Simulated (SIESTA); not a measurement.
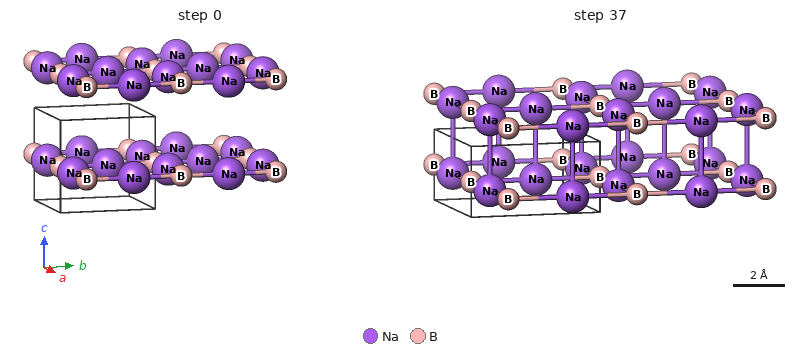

The structure of crystalline Na2B (a generated structure, set up in Cmmm) before (left) and after (right) a relaxation, at one scale.

Style: ball-and-stick. Shown: the cell of the calculation, repeated 2 × 2 × 2 with one cell outlined, slightly off an axis.

The run lets cell and atoms move.

All numbers below come from Kohn-Sham DFT of a periodic cell, RPBE, PseudoDojo 0.4 standard, converted to PSML (SIESTA 5.4.2).

Input
```
SystemName                      Na2B
SystemLabel                     Na2B
NumberOfSpecies                 2
NumberOfAtoms                   3
%block ChemicalSpeciesLabel
  1  11 Na
  2   5 B
%endblock ChemicalSpeciesLabel
%include structure.fdf

%block kgrid.MonkhorstPack
    5   0   0  0.0
    0   5   0  0.0
    0   0   5  0.0
%endblock kgrid.MonkhorstPack
XC.Functional                   GGA
XC.Authors                      RPBE
PAO.BasisSize                   TZP
PAO.EnergyShift                 0.002 Ry
Mesh.Cutoff                     800 Ry
OccupationFunction              FD
ElectronicTemperature           0.05 eV
MaxSCFIterations                120
SCF.MustConverge                false
SCF.Mixer.Method                Pulay
SCF.Mixer.Weight                0.25
SCF.Mixer.History               8
SCF.DM.Tolerance                5.0e-05
SCF.H.Tolerance                 1.0e-03 eV
WriteForces                     true
Charge.Mulliken                 end
MD.TypeOfRun                    CG
MD.Steps                        40
MD.MaxForceTol                  0.01 eV/Ang
MD.MaxDispl                     0.1 Ang
WriteCoorStep                   true
AtomCoorFormatOut               Fractional
MD.VariableCell                 true
MD.MaxStressTol                 0.1 GPa
%block PAO.Basis
  Na 4
  n=2 0 1
    3.021
  n=3 0 3
    9.500 0.000 0.000
  n=2 1 1
    3.575
  n=3 1 1
    9.500
%endblock PAO.Basis
```

Launched with:
```bash
siesta Na2B.fdf > Na2B.out 2>&1
```

**Describe what moved and what it gained.**

No atom moves by more than 0.005 Å relative to the cell. The drawn cell changes as follows: a = b 3.901 → 5.274 Å (+35.2 %), c 3.671 → 2.813 Å (−23.4 %), γ 91.9° → 90.3°; the volume changes by +40.1 %. Some distances before and after: Na–Na 2.713 → 3.718 Å, Na–Na 2.803 → 3.740 Å, Na–Na 3.671 → 2.813 Å, B–Na 1.951 → 2.637 Å. The space group stays Cmmm (No. 65). After 37 geometry steps the energy has fallen by 1703 meV per atom. Pressure: 35.45 GPa at the start and 0.00 GPa at the end.

Cost: the RPBE cell relaxation behind this (3 atoms in its input) needed 37 min of wall time on one thread of Arm Neoverse V1. The host was shared with other jobs, which can slow a run.
